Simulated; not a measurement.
# CaIr2: one candidate of a structure search

Aim: relax a trial structure of CaIr2 and see where it ends.

Method: DFT PBE, scalar-relativistic, plane waves, PAW.

### 1 Starting point

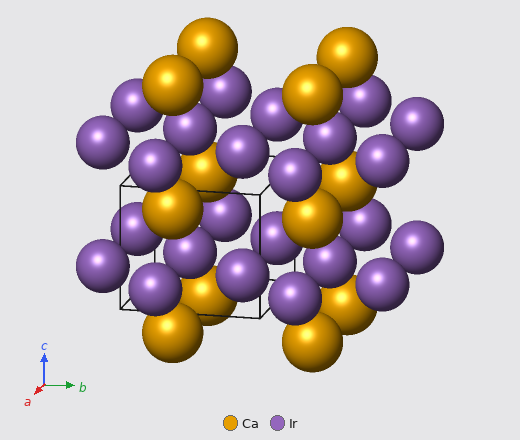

Start, viewed slightly off an axis; calcium amber, iridium purple. 2×2×2 cells are drawn. Atoms on the faces are drawn again on the opposite ones.

Coordinates:

```cif
data_structure
_symmetry_space_group_name_H-M 'P4/mmm'
_symmetry_Int_Tables_number 123
_cell_length_a 4.1248
_cell_length_b 4.1248
_cell_length_c 3.6695
_cell_angle_alpha 90.000
_cell_angle_beta 90.000
_cell_angle_gamma 90.000
_cell_volume 62.43
loop_
_atom_site_label
_atom_site_type_symbol
_atom_site_symmetry_multiplicity
_atom_site_Wyckoff_symbol
_atom_site_fract_x
_atom_site_fract_y
_atom_site_fract_z
_atom_site_occupancy
Ca1 Ca 1 c 0.50000 0.50000 0.00000 1
Ir1 Ir 2 e 0.00000 0.50000 0.50000 1
```

A structure generator made this guess: random cell by space group and Wyckoff sites (P4/mmm, No. 123). Lengths come from tabulated atomic sizes and are only a guess.

### 2 Probe: one point on a coarse mesh

The input, input.yaml:

```yaml
crystal:
  lattice:
    - [4.12482654, 0.0, 0.0]
    - [0.0, 4.12482654, 0.0]
    - [0.0, 0.0, 3.66953195]
  atoms:
    - { symbol: Ca, position: [0.5, 0.5, 0.0] }
    - { symbol: Ir, position: [0.0, 0.5, 0.5] }
    - { symbol: Ir, position: [0.5, 0.0, 0.5] }
basis:
  ecutwfc: 420
kpoints:
  mp_grid: { grid: [4, 4, 6] }
hamiltonian:
  xc: pbe
scf:
  occupations: { method: gaussian, width: 0.1 }
  lower_state_search: "off"
output:
  forces: true
  stress: true
  eigenvalues: true
```

Command:

```console
$ dft run input.yaml --threads 1 --pin off --max-ram 2560MiB --backend cpu --events-out ev --progress --plain --runs-dir out
```

What it wrote, shortened:

```text
[...]
SCF converged after 7 iterations
Free energy (F): -25684.415626 eV
[...]
E sigma→0 (E₀):  -25684.394490 eV
Entropy (-TS):   -0.042272 eV (-14.091 meV/atom)
Fermi energy:    13.175368 eV
[...]
--- Forces (eV/Å), atoms counted from 1 ---
  atom   1  Ca     0.00000000     0.00000000     0.00000000
  atom   2  Ir     0.00000000     0.00000000     0.00000000
  atom   3  Ir     0.00000000     0.00000000     0.00000000
[...]
--- Stress (GPa, compression-positive) ---
       -8.649030       0.000000       0.000000
        0.000000      -8.649030       0.000000
        0.000000       0.000000      15.607776
  P = ⅓ Tr σ = -0.5634 GPa (-5.634 kbar)
--- Band table (eV; the first three rows and the last of 24) ---
  k-point 0: bands = ["-77.7867", "-77.7708", "-34.8641", "-34.8641", "-34.6836", "-34.6836", "-34.5311", "-34.4940", "-25.2976", "-6.4532", "-6.4335", "-6.4335", "7.0967", "9.2102", "9.5593", "10.4302", "10.9163", "10.9163", "10.9317", "13.1646", "13.1646", "13.7823", "15.0506", [...]
[...]
```

Wall time 1.9 s (1 thread of Arm Neoverse V2, shared host); peak memory 0.32 GiB.

The probe gives pressure -0.6 GPa, largest force 0.00 eV/Å, gap on this mesh none (metal). A guess like this is first relaxed loosely on the coarse mesh.

### 3 A loose first relaxation

Changes to input.yaml since step 2:

```diff
@@ -22 +22,6 @@
   eigenvalues: true
+relax:
+  adjacent_minimum: "off"
+  f_tol: 0.04
+  max_steps: 70
+  cell: { stress_tol: 0.4 }
```

Command:

```console
$ dft run input.yaml --threads 1 --pin off --max-ram 2560MiB --backend cpu --events-out ev --progress --plain --runs-dir out
```

What it wrote:

```text
Warning: RAYON_NUM_THREADS=1 ignored (pool sized by the plan → 1); use --threads N
Engine: dft, aarch64-unknown-linux-gnu
Pseudopotentials: kind: paw
Pseudopotential: Ca, paw, valence charge 10, recommended cutoff 420 eV (normal), Ca.paw
Pseudopotential: Ir, paw, valence charge 17, recommended cutoff 420 eV (normal), Ir.paw
Functional definition: PBE
  parameter kappa = 0.804
  parameter beta = 0.06672455060314922
  exchange = pbe_x(kappa = kappa, mu = beta*pi^2/3)
  correlation = pbe_c(beta = beta)
Crystal: 3 atoms, lattice volume = 62.434 Å³
Basis set: ecut = 420 eV, 1221 PW (Γ), exchange–correlation on 60×60×50 points (8 copies of the dense FFT grid, shifted against one another)
Bands: 27, of which v1, the nominal top of the filled ones, is band 22 counted from 1 (21 counted from 0)
Symmetry: 16 space group operations
Space group: P4/mmm (ITA 123), of the structure as read, at distance tolerance 4.0e-5 Å
k-points: 24 of 96
Non-local potential: Ca, projectors of the file, l = 0: 3, l = 1: 2, l = 2: 2
Non-local potential: Ir, projectors of the file, l = 0: 3, l = 1: 2, l = 2: 2, l = 3: 1
PAW form: soft (Blöchl's): semilocal exchange-correlation on the pseudo side does not see the compensation charge
PAW one-centre angular grid: Ca, 110 points (default); XC on 64 Gauss nodes
PAW one-centre angular grid: Ir, 590 points (default); XC on 64 Gauss nodes
Initial density: superposition of atomic densities (neutral atoms: chi_scale 0, normalization atom), corrected by the library's trained network
Initial wavefunctions: pseudopotential atomic-orbital guess
Functional: x = pbe(κ = 0.804, μ = 0.2195149727645171), c = pbe(β = 0.06672455060314922)
SCF iter   1: F=—  HF=-25684.421803 eV  |F-HF|=—  |Δ(HF+E_count)|=         —  Δρ=1.43e-2  dr2=4.15e-2  ethr=1.77e-3  ⟨swp⟩=6.5  Hψ=2843  notcnv=0
preconditioner: auto → LDOS  [metal: Δε(μ)=0.021 eV  Ē_g=8.919 eV  σ=0.100 eV  W_gap=0.12  n_scr=18 (ndim 8)  ℏωp=24.0 eV  f_vac=0.020  D(μ)=8.28/eV (n_scr^D=136)  β→1.0]
SCF iter   2: F=—  HF=-25684.422814 eV  |F-HF|=—  |Δ(HF+E_count)|=   1.01e-3  Δρ=8.98e-3  dr2=3.19e-2  ethr=9.43e-5  ⟨swp⟩=2.4  Hψ=1261  notcnv=0  defer=2
SCF iter   3: F=—  HF=-25684.416722 eV  |F-HF|=—  |Δ(HF+E_count)|=   6.09e-3  Δρ=3.77e-3  dr2=5.41e-3  ethr=7.24e-5  ⟨swp⟩=2.5  Hψ=1127  notcnv=0  defer=2
SCF iter   4: F=—  HF=-25684.415649 eV  |F-HF|=—  |Δ(HF+E_count)|=   1.07e-3  Δρ=7.37e-4  dr2=1.98e-4  ethr=1.23e-5  ⟨swp⟩=1.0  Hψ=640  notcnv=0  defer=2
SCF iter   5: F=—  HF=-25684.415612 eV  |F-HF|=—  |Δ(HF+E_count)|=   3.69e-5  Δρ=1.44e-4  dr2=8.62e-6  ethr=4.50e-7  ⟨swp⟩=1.9  Hψ=813  notcnv=0  defer=2
SCF iter   6: F=—  HF=-25684.415626 eV  |F-HF|=—  |Δ(HF+E_count)|=   1.39e-5  Δρ=3.20e-5  dr2=5.73e-7  ethr=1.96e-8  ⟨swp⟩=2.1  Hψ=833  notcnv=0  defer=2
SCF iter   7: F=-25684.415626 eV  HF=-25684.415626 eV  |F-HF|=6.14e-9  |Δ(HF+E_count)|=   1.05e-7  Δρ=7.33e-6  dr2=2.60e-8  ethr=2.27e-10  ⟨swp⟩=6.2  Hψ=2632  notcnv=0
SCF 1 converged in 7 iterations: F = -25684.415626 eV  dr2 = 2.60e-8
relax step   1: F+E_penalty+E_count = -25684.41562582 eV  Δ(F+E_penalty+E_count) = +0.000e0 eV  max|allowed force component| = 3.576e-29 eV/Å  Δτ_max = 0.0000 Å  P = -0.563 GPa  Ω = 62.434 Å³  (7 SCF iters, dr2 threshold 1.00e-7 eV, accepted)
Crystal: 3 atoms, lattice volume = 61.955 Å³
Initial density: handed on by an earlier stage of this run
Initial wavefunctions: those handed on with the density
iter 1 solved again at ethr=2.58e-4 eV; its pass at ethr=3.10e-3 eV (dr2=1.14e-1 eV) is discarded
SCF iter   1: F=—  HF=-25685.044608 eV  |F-HF|=—  |Δ(HF+E_count)|=         —  Δρ=1.72e-2  dr2=1.12e-1  ethr=2.58e-4  ⟨swp⟩=1.0  Hψ=3404  notcnv=0
preconditioner: auto → LDOS  [metal: Δε(μ)=0.072 eV  Ē_g=9.053 eV  σ=0.100 eV  W_gap=0.38  n_scr=18 (ndim 8)  ℏωp=24.1 eV  f_vac=0.015  D(μ)=7.40/eV (n_scr^D=92)  β→1.0]
SCF iter   2: F=—  HF=-25685.074794 eV  |F-HF|=—  |Δ(HF+E_count)|=   3.02e-2  Δρ=2.59e-2  dr2=2.35e-1  ethr=2.54e-4  ⟨swp⟩=2.0  Hψ=1259  notcnv=0
SCF iter   3: F=—  HF=-25685.022154 eV  |F-HF|=—  |Δ(HF+E_count)|=   5.26e-2  Δρ=6.05e-3  dr2=1.19e-2  ethr=2.54e-4  ⟨swp⟩=1.2  Hψ=865  notcnv=0
SCF iter   4: F=—  HF=-25685.019863 eV  |F-HF|=—  |Δ(HF+E_count)|=   2.29e-3  Δρ=7.76e-4  dr2=1.58e-4  ethr=2.69e-5  ⟨swp⟩=2.3  Hψ=902  notcnv=0  defer=1
SCF iter   5: F=—  HF=-25685.019854 eV  |F-HF|=—  |Δ(HF+E_count)|=   8.93e-6  Δρ=1.58e-4  dr2=1.06e-5  ethr=3.59e-7  ⟨swp⟩=2.6  Hψ=1179  notcnv=0  defer=1
SCF iter   6: F=—  HF=-25685.019863 eV  |F-HF|=—  |Δ(HF+E_count)|=   8.71e-6  Δρ=4.59e-5  dr2=9.16e-7  ethr=2.42e-8  ⟨swp⟩=2.0  Hψ=869  notcnv=0  defer=1
SCF iter   7: F=-25685.019863 eV  HF=-25685.019863 eV  |F-HF|=1.25e-8  |Δ(HF+E_count)|=   2.43e-7  Δρ=1.07e-5  dr2=4.99e-8  ethr=6.82e-10  ⟨swp⟩=5.9  Hψ=2572  notcnv=0
SCF 2 converged in 7 iterations: F = -25685.019863 eV  dr2 = 4.99e-8
relax step   2: F+E_penalty+E_count = -25685.01986279 eV  Δ(F+E_penalty+E_count) = -6.042e-1 eV  max|allowed force component| = 1.893e-29 eV/Å  Δτ_max = 0.0000 Å  P = +0.050 GPa  Ω = 61.955 Å³  energy of the carried Pulay correction = +2.624e-4 eV  (7 SCF iters, dr2 threshold 3.00e-7 eV, accepted)
Crystal: 3 atoms, lattice volume = 61.455 Å³
iter 1 solved again at ethr=5.59e-5 eV; its pass at ethr=3.10e-3 eV (dr2=2.46e-2 eV) is discarded
SCF iter   1: F=—  HF=-25685.677293 eV  |F-HF|=—  |Δ(HF+E_count)|=         —  Δρ=8.31e-3  dr2=2.43e-2  ethr=5.59e-5  ⟨swp⟩=1.4  Hψ=3557  notcnv=0
preconditioner: auto → LDOS  [metal: Δε(μ)=0.011 eV  Ē_g=9.197 eV  σ=0.100 eV  W_gap=0.06  n_scr=18 (ndim 8)  ℏωp=24.2 eV  f_vac=0.018  D(μ)=6.32/eV (n_scr^D=80)  β→1.0]
SCF iter   2: F=—  HF=-25685.677348 eV  |F-HF|=—  |Δ(HF+E_count)|=   5.58e-5  Δρ=7.77e-3  dr2=2.00e-2  ethr=5.52e-5  ⟨swp⟩=2.2  Hψ=1224  notcnv=0
SCF iter   3: F=—  HF=-25685.672194 eV  |F-HF|=—  |Δ(HF+E_count)|=   5.15e-3  Δρ=1.21e-3  dr2=6.03e-4  ethr=4.55e-5  ⟨swp⟩=2.7  Hψ=1161  notcnv=0
SCF iter   4: F=—  HF=-25685.672126 eV  |F-HF|=—  |Δ(HF+E_count)|=   6.82e-5  Δρ=1.88e-4  dr2=1.58e-5  ethr=1.37e-6  ⟨swp⟩=2.3  Hψ=932  notcnv=0
SCF iter   5: F=—  HF=-25685.672149 eV  |F-HF|=—  |Δ(HF+E_count)|=   2.25e-5  Δρ=4.07e-5  dr2=8.27e-7  ethr=3.60e-8  ⟨swp⟩=2.0  Hψ=873  notcnv=0
SCF iter   6: F=-25685.672149 eV  HF=-25685.672149 eV  |F-HF|=7.40e-9  |Δ(HF+E_count)|=   1.76e-8  Δρ=1.15e-5  dr2=6.30e-8  ethr=6.82e-10  ⟨swp⟩=5.3  Hψ=2755  notcnv=0
SCF 3 converged in 6 iterations: F = -25685.672149 eV  dr2 = 6.30e-8
relax step   3: F+E_penalty+E_count = -25685.67214855 eV  Δ(F+E_penalty+E_count) = -6.523e-1 eV  max|allowed force component| = 9.256e-29 eV/Å  Δτ_max = 0.0000 Å  P = +0.777 GPa  Ω = 61.455 Å³  energy of the carried Pulay correction = +5.297e-4 eV  (6 SCF iters, dr2 threshold 3.00e-7 eV, accepted)
[... from here on, the SCF cycles and remarks between the steps are left out ...]
relax step   4: F+E_penalty+E_count = -25686.25002318 eV  Δ(F+E_penalty+E_count) = -5.779e-1 eV  max|allowed force component| = 8.309e-29 eV/Å  Δτ_max = 0.0000 Å  P = +2.040 GPa  Ω = 60.838 Å³  energy of the carried Pulay correction = +8.235e-4 eV  (6 SCF iters, dr2 threshold 3.00e-7 eV, accepted)
relax step   5: F+E_penalty+E_count = -25686.64895167 eV  Δ(F+E_penalty+E_count) = -3.989e-1 eV  max|allowed force component| = 4.207e-29 eV/Å  Δτ_max = 0.0000 Å  P = +1.846 GPa  Ω = 60.950 Å³  energy of the carried Pulay correction = +9.608e-4 eV  (6 SCF iters, dr2 threshold 3.00e-7 eV, accepted)
relax step   6: F+E_penalty+E_count = -25686.86740187 eV  Δ(F+E_penalty+E_count) = -2.185e-1 eV  max|allowed force component| = 1.315e-29 eV/Å  Δτ_max = 0.0000 Å  P = +2.208 GPa  Ω = 60.821 Å³  energy of the carried Pulay correction = +1.152e-3 eV  (6 SCF iters, dr2 threshold 3.00e-7 eV, accepted)
relax step   7: F+E_penalty+E_count = -25686.88303969 eV  Δ(F+E_penalty+E_count) = -1.564e-2 eV  max|allowed force component| = 3.155e-30 eV/Å  Δτ_max = 0.0000 Å  P = -1.665 GPa  Ω = 62.234 Å³  energy of the carried Pulay correction = +9.644e-4 eV  (5 SCF iters, dr2 threshold 3.00e-7 eV, accepted)
relax step   8: F+E_penalty+E_count = -25686.89001810 eV  Δ(F+E_penalty+E_count) = -6.978e-3 eV  max|allowed force component| = 3.576e-29 eV/Å  Δτ_max = 0.0000 Å  P = +0.055 GPa  Ω = 61.613 Å³  energy of the carried Pulay correction = +1.054e-3 eV  (5 SCF iters, dr2 threshold 3.00e-7 eV, accepted)
relax step   9: F+E_penalty+E_count = -25687.05001317 eV  Δ(F+E_penalty+E_count) = -1.600e-1 eV  max|allowed force component| = 2.524e-29 eV/Å  Δτ_max = 0.0000 Å  P = +3.640 GPa  Ω = 61.613 Å³  stress off target by 1.01e1 GPa  SCF on the basis re-selected at this cell (its energy is not comparable with the rows above)  (6 SCF iters)
relax step  10: F+E_penalty+E_count = -25687.12453888 eV  Δ(F+E_penalty+E_count) = -7.453e-2 eV  max|allowed force component| = 4.207e-30 eV/Å  Δτ_max = 0.0000 Å  P = +1.647 GPa  Ω = 63.005 Å³  energy of the carried Pulay correction = -2.154e-4 eV  (5 SCF iters, dr2 threshold 3.00e-7 eV, accepted)
relax step  11: F+E_penalty+E_count = -25687.14981313 eV  Δ(F+E_penalty+E_count) = -2.527e-2 eV  max|allowed force component| = 3.287e-30 eV/Å  Δτ_max = 0.0000 Å  P = +0.336 GPa  Ω = 64.185 Å³  energy of the carried Pulay correction = -3.676e-4 eV  (6 SCF iters, dr2 threshold 3.00e-7 eV, accepted)
relax step  12: F+E_penalty+E_count = -25687.15040929 eV  Δ(F+E_penalty+E_count) = -5.962e-4 eV  max|allowed force component| = 6.311e-30 eV/Å  Δτ_max = 0.0000 Å  P = -0.021 GPa  Ω = 64.439 Å³  energy of the carried Pulay correction = -4.105e-4 eV  (4 SCF iters, dr2 threshold 3.00e-7 eV, accepted)
Basis set: ecut = 420 eV, 1249 PW (Γ), exchange–correlation on 50×50×72 points (8 copies of the dense FFT grid, shifted against one another)
iter 1 solved again at ethr=1.57e-6 eV; its pass at ethr=3.10e-3 eV (dr2=6.91e-4 eV) is discarded
SCF iter   1: F=—  HF=-25687.150186 eV  |F-HF|=—  |Δ(HF+E_count)|=         —  Δρ=3.09e-4  dr2=1.98e-6  ethr=1.57e-6  ⟨swp⟩=2.8  Hψ=4378  notcnv=0
eigensolver tolerance schedule: the retry pair's looser diagonalisation over-reported the residual by 347.89 of it (diagonalisation noise at 0.21 of the residual, at the tolerance the schedule requests for it); recorded, not acted on — ethr = c·dr2/N_el stays at c = 1.0e-1
preconditioner: auto → LDOS  [metal: Δε(μ)=0.022 eV  Ē_g=9.374 eV  σ=0.100 eV  W_gap=0.12  n_scr=18 (ndim 8)  ℏωp=23.6 eV  f_vac=0.038  D(μ)=5.23/eV (n_scr^D=56)  β→1.0]
SCF iter   2: F=—  HF=-25687.150909 eV  |F-HF|=—  |Δ(HF+E_count)|=   7.24e-4  Δρ=1.80e-5  dr2=3.40e-7  ethr=4.50e-9  ⟨swp⟩=2.0  Hψ=1117  notcnv=0
SCF iter   3: F=—  HF=-25687.150909 eV  |F-HF|=—  |Δ(HF+E_count)|=   6.95e-8  Δρ=5.98e-6  dr2=2.39e-8  ethr=7.74e-10  ⟨swp⟩=2.4  Hψ=871  notcnv=0
SCF iter   4: F=—  HF=-25687.150909 eV  |F-HF|=—  |Δ(HF+E_count)|=   1.47e-8  Δρ=4.85e-6  dr2=8.18e-9  ethr=5.44e-11  ⟨swp⟩=2.8  Hψ=1176  notcnv=0
SCF iter   5: F=-25687.150909 eV  HF=-25687.150909 eV  |F-HF|=2.55e-11  |Δ(HF+E_count)|=   2.20e-9  Δρ=8.74e-7  dr2=6.47e-10  ethr=4.36e-12  ⟨swp⟩=2.7  Hψ=2242  notcnv=0
SCF 13 converged in 5 iterations: F = -25687.150909 eV  dr2 = 6.47e-10
relax step  13: F+E_penalty+E_count = -25687.15090904 eV  Δ(F+E_penalty+E_count) = -4.997e-4 eV  max|allowed force component| = 5.259e-30 eV/Å  Δτ_max = 0.0000 Å  P = -0.011 GPa  Ω = 64.439 Å³  stress off target by 2.02e-1 GPa  SCF on the basis re-selected at this cell (its energy is not comparable with the rows above)  (5 SCF iters)
basis re-selected at this cell: Δ(F+E_penalty+E_count) = -4.997e-4 eV, ΔP = +0.010 GPa vs the last step (what re-selecting the basis moved, of the pressure what is left beyond the Pulay correction that the steps carried, after the strain that the cell walked since its last selection, with what the two solves' SCF thresholds leave and, on support functions, any second-order correction that the steps lacked; it is no measure of the basis error at this ecutwfc). The dense FFT grid was sized anew with the basis: this SCF ran on 25×25×36 points, the steps before it on 25×25×32, so part of this shift can come from that change (see relax.cell in the input reference). This SCF's stress stands 2.02e-1 GPa from its target on what of the cell is left free (relax.cell.stress_tol is 4.00e-1 GPa) and its largest allowed force component is 5.26e-30 eV/Å (relax.f_tol is 4.00e-2 eV/Å): within both
SCF converged after 5 iterations
Free energy (F): -25687.150909 eV
Harris-Foulkes:  -25687.150909 eV  (|F-HF|=2.55e-11)
Internal energy: -25687.124773 eV  (E = F + TS)
E sigma→0 (E₀):  -25687.137841 eV
Entropy (-TS):   -0.026137 eV (-8.712 meV/atom)
Fermi energy:    13.941570 eV
--- Per-component energies (eV) ---
  E_band       = -611.564740
  E_kinetic    = 1522.341173
  E_local      = -4745.949958  (includes V_loc(G=0)·N_el)
  E_nonlocal   = 213.423689
  E_hartree    = 1848.731984
  E_xc         = -671.282452
  E_vxc        = -768.711979  (∫ρ·V_xc dr)
  E_paw        = -19306.254412  (= ΣΔE_a)
  E_vpaw       = -530.133323  (= ΣTr[D̂ρ^β])
  E_aug_tail   = 0.000128  (compensation charges beyond the density's cutoff)
  E_ewald      = -4548.134925
  E_smearing   = -0.026137  (= −TS)
  E_closure    = 0.000000  (closes the sum)
  Σ components = -25687.150909   (vs F -25687.150909, Δ=0.00e0)
--- Forces (eV/Å), atoms counted from 1 ---
  atom   1  Ca    -0.00000000    -0.00000000     0.00000000
  atom   2  Ir     0.00000000     0.00000000     0.00000000
  atom   3  Ir    -0.00000000     0.00000000     0.00000000
  max |Σ_I F_I| component: 1.58e-29 eV/Å
--- Stress (GPa, compression-positive) ---
       -0.117541       0.000000       0.000000
        0.000000      -0.117541       0.000000
        0.000000       0.000000       0.202256
  P = ⅓ Tr σ = -0.0109 GPa (-0.109 kbar)
--- Band table (eV; the first three rows and the last of 24) ---
  k-point 0: bands = ["-78.0555", "-77.9601", "-35.3483", "-35.3483", "-34.7347", "-34.6940", "-34.6940", "-34.5819", "-26.6166", "-7.6315", "-7.6315", "-7.6114", "5.9949", "7.8803", "8.2146", "9.7304", "10.4310", "10.4310", "12.3047", "13.9052", "13.9052", "14.9528", "15.3540", "16.3754", "17.4068", "17.6934", "19.2668"]
  k-point 1: bands = ["-78.0555", "-77.9601", "-35.3483", "-35.3483", "-34.7349", "-34.6940", "-34.6940", "-34.5819", "-26.6157", "-7.6327", "-7.6327", "-7.6219", "6.1016", "7.9058", "8.2165", "9.8656", "10.4862", "10.4862", "12.4693", "13.9144", "13.9144", "13.9594", "15.3542", "16.7601", "17.2339", "17.4068", "18.4769"]
  k-point 2: bands = ["-78.0555", "-77.9601", "-35.3483", "-35.3483", "-34.7354", "-34.6939", "-34.6939", "-34.5820", "-26.6141", "-7.6428", "-7.6351", "-7.6351", "6.3240", "7.9585", "8.2204", "10.3120", "10.6014", "10.6014", "12.4705", "12.8834", "13.9417", "13.9417", "15.3549", "16.3135", "16.8095", "17.4068", "17.5759"]
  k-point 23: bands = ["-78.0074", "-78.0074", "-35.4486", "-35.4203", "-34.6564", "-34.6564", "-34.6416", "-34.6200", "-26.5903", "-7.7781", "-7.7781", "-7.5811", "8.5491", "8.5491", "9.1291", "9.4067", "11.5983", "11.5983", "12.6723", "12.6723", "14.2489", "14.4903", "14.7279", "14.9256", "16.4555", "16.9666", "16.9666"]
--- Relaxed structure (11 steps of the walk, 11 accepted, 2 SCFs on fresh bases) ---
  F+E_penalty+E_count = -25687.15090904 eV   max|allowed force component| = 5.259e-30 eV/Å   (the final SCF, on the basis selected at the relaxed cell)
  cell:  # Å, volume = 64.4386 Å³
    - [3.6264405694202906, 2.9489916492075934e-33, 0.0]
    - [1.747492664278452e-33, 3.6264405694202906, 0.0]
    - [0.0, 0.0, 4.899872330622143]
  atoms:
    - { symbol: Ca, position: [0.5, 0.5, 0.0] }
    - { symbol: Ir, position: [1.9637043307198359e-35, 0.5, 0.49999999999999994] }
    - { symbol: Ir, position: [0.5, -4.362098629385383e-36, 0.49999999999999994] }
```

It took 26 s on 1 thread of Arm Neoverse V2, shared host; peak memory 0.33 GiB.

Step by step:

| step | energy from step 1 (eV/cell) | largest force component (eV/Å) | pressure (GPa) | volume (Å³) |
| --- | --- | --- | --- | --- |
| 1 | 0.0000 | 0.0000 | -0.56 | 62.43 |
| 2 | -0.6042 | 0.0000 | 0.05 | 61.95 |
| 3 | -1.2565 | 0.0000 | 0.78 | 61.45 |
| 4 | -1.8344 | 0.0000 | 2.04 | 60.84 |
| 5 | -2.2333 | 0.0000 | 1.85 | 60.95 |
| 6 | -2.4518 | 0.0000 | 2.21 | 60.82 |
| 7 | -2.4674 | 0.0000 | -1.66 | 62.23 |
| 8 | -2.4744 | 0.0000 | 0.05 | 61.61 |
| 9 | -2.6344 | 0.0000 | 3.64 | 61.61 |
| 10 | -2.7089 | 0.0000 | 1.65 | 63.01 |
| 11 | -2.7342 | 0.0000 | 0.34 | 64.19 |
| 12 | -2.7348 | 0.0000 | -0.02 | 64.44 |
| 13 | -2.7353 | 0.0000 | -0.01 | 64.44 |

Step 1 is the start. Steps 9, 13 each repeat the geometry before them on a plane-wave basis chosen anew, so the energy can jump there without any move.

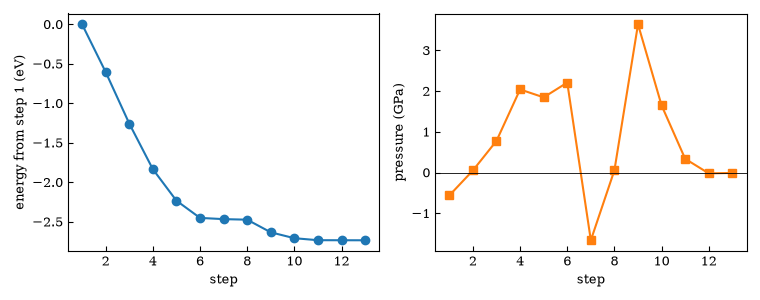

Energy and pressure along the relaxation.

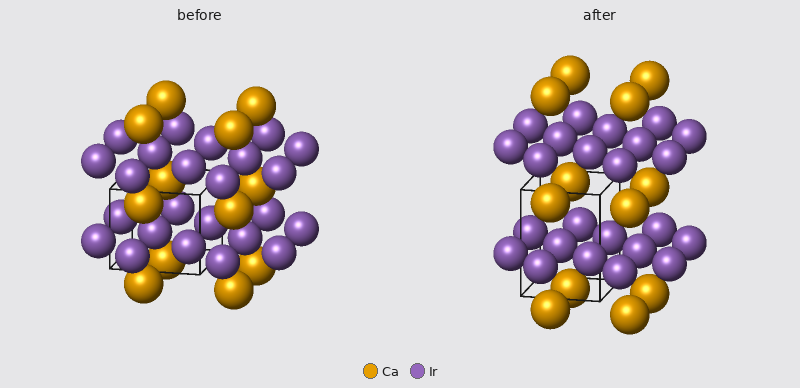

Before and after, at one scale.

|  | before | after | change |
| --- | --- | --- | --- |
| a (Å) | 4.125 | 3.626 | -12.1 % |
| b (Å) | 4.125 | 3.626 | -12.1 % |
| c (Å) | 3.670 | 4.900 | +33.5 % |
| volume (Å³/atom) | 20.81 | 21.48 | +3.2 % |
| shortest distance (Å) | 2.760 | 2.564 | -7.1 % |
| space group (0.01 Å) | P4/mmm | P4/mmm | same |

Forces and stress were held to the start's 16 operations: a distortion of lower symmetry was not tested.

[end of part 1 of 2]
